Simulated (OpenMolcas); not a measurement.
**Excited-state calculation, with input and output: C2H6AlF (part 1 of 3)**

System: C2H6AlF.
Method: NEVPT2/ANO-S-VDZ (OpenMolcas 26.06).

The geometry comes from this level: PBE0-D4/def2-TZVP.

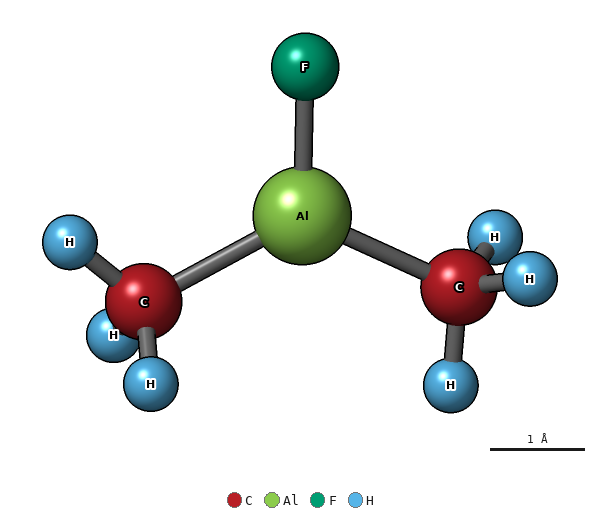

Fig. 1: The input geometry (ball-and-stick view, seen at a tilt). Sticks mark near contacts. Bond lengths as drawn: Al–C 1.94 Å, Al–F 1.66 Å and C–H 1.09 to 1.10 Å.

The input:
```
* C2H6AlF NEVPT2

&gateway
 coord
 10
 angstrom
 C       -0.566700       1.412600      -0.858500
 Al      -0.288600      -0.445300      -0.364300
 C        0.794700      -1.093100       1.112200
 F       -1.047300      -1.600600      -1.281300
 H       -1.184400       1.517100      -1.752900
 H       -1.054000       1.963400      -0.046800
 H        0.387100       1.917300      -1.043800
 H        0.189400      -1.676700       1.813200
 H        1.269800      -0.283800       1.672000
 H        1.583200      -1.762300       0.753400
 basis
 ANO-S-VDZ
 group
 NoSym

&seward

&rasscf
 fileorb
 $CurrDir/step2.RasOrb
 spin
 1
 nactel
 6 0 0
 inactive
 17
 ras2
 6
 ciroot
 2 2 1
 orblisting
 Few
 orbappear
 Compact

&caspt2
 sc-nevpt2
 multistate
 all
```

Hardware: 1 thread of Intel Xeon (Granite Rapids), 64 GiB of memory available, shared host.

Command:
```bash
export MOLCAS_MEM=1860
pymolcas step7.input > step7.log
```

Log:
```
--- Start Module: gateway ---

                                              &GATEWAY

                       available to each process: 1.9 GB of memory, 1 thread

++    Symmetry information:
      ---------------------

                    Character Table for C1

                             E
                    a        1  x, y, xy, Rz, z, xz, Ry, yz, Rx, I
--

++    Basis set information:
      ----------------------

      Basis set label: C.ANO-S...3S2P.

      Electronic valence basis set:
      ------------------
      Associated Effective Charge   6.000000 au
      Associated Actual Charge      6.000000 au
      Nuclear Model: Point charge

      Shell  nPrim  nBasis  Cartesian Spherical Contaminant
         s      10       3        X
         p       6       2        X

      Basis set label: AL.ANO-S...4S3P.

      Electronic valence basis set:
      ------------------
      Associated Effective Charge  13.000000 au
      Associated Actual Charge     13.000000 au
      Nuclear Model: Point charge

      Shell  nPrim  nBasis  Cartesian Spherical Contaminant
         s      13       4        X
         p      10       3        X

      Basis set label: C.ANO-S...3S2P.

      Electronic valence basis set:
      ------------------
      Associated Effective Charge   6.000000 au
      Associated Actual Charge      6.000000 au
      Nuclear Model: Point charge

      Shell  nPrim  nBasis  Cartesian Spherical Contaminant
         s      10       3        X
         p       6       2        X

      Basis set label: F.ANO-S...3S2P.

      Electronic valence basis set:
      ------------------
      Associated Effective Charge   9.000000 au
      Associated Actual Charge      9.000000 au
      Nuclear Model: Point charge

      Shell  nPrim  nBasis  Cartesian Spherical Contaminant
         s      10       3        X
         p       6       2        X

      Basis set label: H.ANO-S...2S.

      Electronic valence basis set:
      ------------------
      Associated Effective Charge   1.000000 au
      Associated Actual Charge      1.000000 au
      Nuclear Model: Point charge

      Shell  nPrim  nBasis  Cartesian Spherical Contaminant
         s       7       2        X
--

++    Molecular structure info:
      -------------------------

                    ************************************************
                    **** Cartesian Coordinates / bohr, angstrom ****
                    ************************************************

     Center  Label                x              y              z                     x              y              z
        1      C1              -1.070908       2.669427      -1.622330             -0.566700       1.412600      -0.858500
        2      AL2             -0.545375      -0.841495      -0.688427             -0.288600      -0.445300      -0.364300
        3      C3               1.501765      -2.065660       2.101753              0.794700      -1.093100       1.112200
        4      F4              -1.979110      -3.024696      -2.421306             -1.047300      -1.600600      -1.281300
        5      H5              -2.238192       2.866904      -3.312501             -1.184400       1.517100      -1.752900
        6      H6              -1.991771       3.710288      -0.088439             -1.054000       1.963400      -0.046800
        7      H7               0.731513       3.623172      -1.972496              0.387100       1.917300      -1.043800
        8      H8               0.357914      -3.168504       3.426451              0.189400      -1.676700       1.813200
        9      H9               2.399574      -0.536304       3.159622              1.269800      -0.283800       1.672000
       10      H10              2.991814      -3.330264       1.423720              1.583200      -1.762300       0.753400

                    ***************************************
                    *    InterNuclear Distances / bohr    *
                    ***************************************

               1 C1            2 AL2           3 C3            4 F4            5 H5            6 H6
    1 C1       0.000000
    2 AL2      3.670822        0.000000
    3 C3       6.550457        3.670759        0.000000
    4 F4       5.821188        3.134459        5.787427        0.000000
    5 H5       2.063547        4.848052        8.223844        5.964251        0.000000
    6 H6       2.069831        4.813604        7.096712        7.127583        3.341646        0.000000
    7 H7       2.069050        4.817938        7.039574        7.193264        3.344652        3.312633
    8 H8       7.849405        4.812809        2.068692        6.299098        9.411662        8.074234
    9 H9       6.722204        4.855240        2.064964        7.517428        8.659046        6.918625
   10 H10      7.860053        4.813195        2.068623        6.291875        9.390934        8.757404

               7 H7            8 H8            9 H9           10 H10
    7 H7       0.000000
    8 H8       8.684185        0.000000
    9 H9       6.813392        3.341863        0.000000
   10 H10      8.061856        3.312783        3.342203        0.000000

                    *******************************************
                    *    InterNuclear Distances / angstrom    *
                    *******************************************

               1 C1            2 AL2           3 C3            4 F4            5 H5            6 H6
    1 C1       0.000000
    2 AL2      1.942515        0.000000
    3 C3       3.466353        1.942482        0.000000
    4 F4       3.080440        1.658684        3.062574        0.000000
    5 H5       1.091982        2.565479        4.351871        3.156146        0.000000
    6 H6       1.095308        2.547249        3.755418        3.771754        1.768323        0.000000
    7 H7       1.094894        2.549543        3.725182        3.806512        1.769914        1.752970
    8 H8       4.153726        2.546829        1.094705        3.333339        4.980437        4.272701
    9 H9       3.557237        2.569282        1.092732        3.978052        4.582170        3.661178
   10 H10      4.159361        2.547033        1.094668        3.329517        4.969468        4.634219

               7 H7            8 H8            9 H9           10 H10
    7 H7       0.000000
    8 H8       4.595473        0.000000
    9 H9       3.605492        1.768438        0.000000
   10 H10      4.266150        1.753049        1.768617        0.000000

                    **************************************
                    *    Valence Bond Angles / degree    *
                    **************************************
                          Atom centers                 Phi
                      5 H5       1 C1       6 H6       107.89
                      5 H5       1 C1       7 H7       108.06
                      6 H6       1 C1       7 H7       106.33
                      8 H8       3 C3       9 H9       107.89
                      8 H8       3 C3      10 H10      106.40
                      9 H9       3 C3      10 H10      107.91
--

            Nuclear Potential Energy            153.32437467 au

--- Stop Module: gateway /rc=_RC_ALL_IS_WELL_ ---

--- Start Module: seward ---

                                              &SEWARD

                       available to each process: 1.9 GB of memory, 1 thread

               SEWARD will generate:
                  Multipole Moment integrals up to order  2
                  Kinetic Energy integrals
                  Nuclear Attraction integrals (point charge)
                  One-Electron Hamiltonian integrals
                  Velocity integrals
                  Orbital angular momentum around ( -0.5903  -0.9172  -0.7388 )
                  Velocity quadrupole around ( -0.5903  -0.9172  -0.7388 )
                  Two-Electron Repulsion integrals

                   Integrals are discarded if absolute value <: 1.00E-14
                   Integral cutoff threshold is set to       <: 1.00E-16

            Nuclear Potential Energy            153.32437467 au

      Basis set specifications :
      Symmetry species         a
      Basis functions           52

--- Stop Module: seward /rc=_RC_ALL_IS_WELL_ ---

--- Start Module: rasscf ---

                                              &RASSCF

                       available to each process: 1.9 GB of memory, 1 thread

      Header of the ONEINT file:
      --------------------------

      OrdInt status: non-squared

      Cartesian coordinates in angstrom:
      -----------------------------------------------------
      No.  Label        X            Y            Z
      -----------------------------------------------------
       1   C1        -0.56670000   1.41260000  -0.85850000
       2   AL2       -0.28860000  -0.44530000  -0.36430000
       3   C3         0.79470000  -1.09310000   1.11220000
       4   F4        -1.04730000  -1.60060000  -1.28130000
       5   H5        -1.18440000   1.51710000  -1.75290000
       6   H6        -1.05400000   1.96340000  -0.04680000
       7   H7         0.38710000   1.91730000  -1.04380000
       8   H8         0.18940000  -1.67670000   1.81320000
       9   H9         1.26980000  -0.28380000   1.67200000
      10   H10        1.58320000  -1.76230000   0.75340000
      -----------------------------------------------------
      Nuclear repulsion energy =  153.32437467

++    Wave function specifications:
      -----------------------------

      Number of closed shell electrons          34
      Number of electrons in active shells       6
      Max number of holes in RAS1 space          0
      Max nr of electrons in RAS3 space          0
      Number of inactive orbitals               17
      Number of active orbitals                  6
      Number of secondary orbitals              29
      Spin quantum number                      0.0
      State symmetry                             1
--

++    Orbital specifications:
      -----------------------

      Symmetry species                           1
                                                 a
      Frozen orbitals                            0
      Inactive orbitals                         17
      Active orbitals                            6
      RAS1 orbitals                              0
      RAS2 orbitals                              6
      RAS3 orbitals                              0
      Secondary orbitals                        29
      Deleted orbitals                           0
      Number of basis functions                 52
--

++    CI expansion specifications:
      ----------------------------

      Number of CSFs                           175
      Number of spin combinations              210
      Number of determinants                   400
      Number of root(s) required                 2
      Root chosen for geometry opt.              2
      CI roots used                              1     2
      weights                                0.500 0.500
      highest root included in the CI            2
      max. size of the explicit Hamiltonian    175
--

++    Optimization specifications:
      ----------------------------

      RASSCF algorithm: Conventional
      Maximum number of macro iterations       200
      Maximum number of SX iterations          100
      Threshold for RASSCF energy            1.000E-08
      Threshold for max MO rotation          1.000E-01
      Threshold for max BLB element          1.000E-04
      Level shift parameter                  5.000E-01
      Make Quasi-Newton update
--

      The MO-coefficients are taken from the file:
      step2.RasOrb
      Title: RASSCF average (pseudo-natural) orbitals

      Total molecular charge    0.00

      ************************************************************************************************************************
      *                                            Wave function control section                                             *
      ************************************************************************************************************************

                                         RASSCF iterations: Energy and convergence statistics
                                         ----------------------------------------------------

          iter iter root      energy       change     param      element    value   shift minimum  type update hh:mm:ss
 Nr of preliminary CI iterations:   1
        1   1    4    0  -420.54521054    0.00E+00   1.42E-05   12  27 1  5.47E-06   0.24   0.00    SX    NO    0:00:00
        2   1    3    0  -420.54521054   -2.65E-10   7.11E-06   12  38 1  2.92E-06   0.24   0.00    SX    NO    0:00:00
        3   1    3    0  -420.54521054   -7.62E-11   3.77E-06   12  38 1  1.53E-06   0.24   0.00    SX    NO    0:00:00
        4   1    3    0  -420.54521054   -3.00E-11  -2.53E-06   12  38 1  8.92E-07   0.24   0.00    SX    NO    0:00:00
      Convergence after  4 iterations
        5   1    3    0  -420.54521054   -1.39E-11  -2.53E-06   21  26 1  5.57E-07   0.24   0.00    SX    NO    0:00:00

      ************************************************************************************************************************
                                                      Wave function printout:
                       occupation of active orbitals, and spin coupling of open shells (u,d: Spin up or down)
      ************************************************************************************************************************
```

Cost: the OpenMolcas run behind this (10 atoms in its input) took 2.6 s on one thread of Intel Xeon 6975P-C (Granite Rapids). The machine was shared, so the time is rough.
